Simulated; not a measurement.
# Structure of Si₃Ge₅

Si₃Ge₅ (space group P1, No. 1), a = 7.887 Å, b = 7.887 Å, c = 7.887 Å, α = 60.0°, β = 60.0° and γ = 60.0°. Cell and atoms were relaxed with r²SCAN.

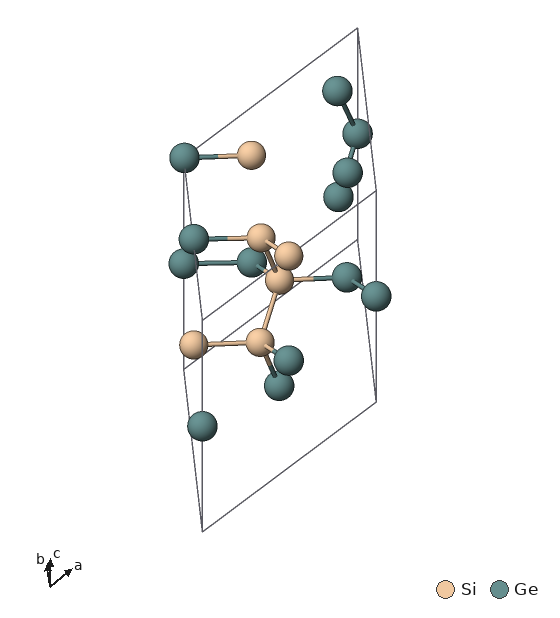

The frame is the conventional cell.

Of the 6 Si atoms in the cell, 4 have two Ge and two Si neighbours, 2.37–2.42 Å away, at the corners of a tetrahedron. The other 2 have three Ge and one Si neighbours, 2.37–2.41 Å away, at the corners of a tetrahedron. The bonds link all atoms into one three-dimensional net.

With 2 formula units in a cell of 347.0 Å³ the density is 4.28 g/cm³. This arrangement was built for the calculation; it isn't taken from a measured crystal.

Measured cost: 14 min on 4 threads of Intel Xeon at 2.50GHz (Skylake/Cascade Lake), shared host (cell relaxation, r2SCAN, Si3Ge5, 16 atoms, k-mesh 6×6×6, cutoff 500 eV).
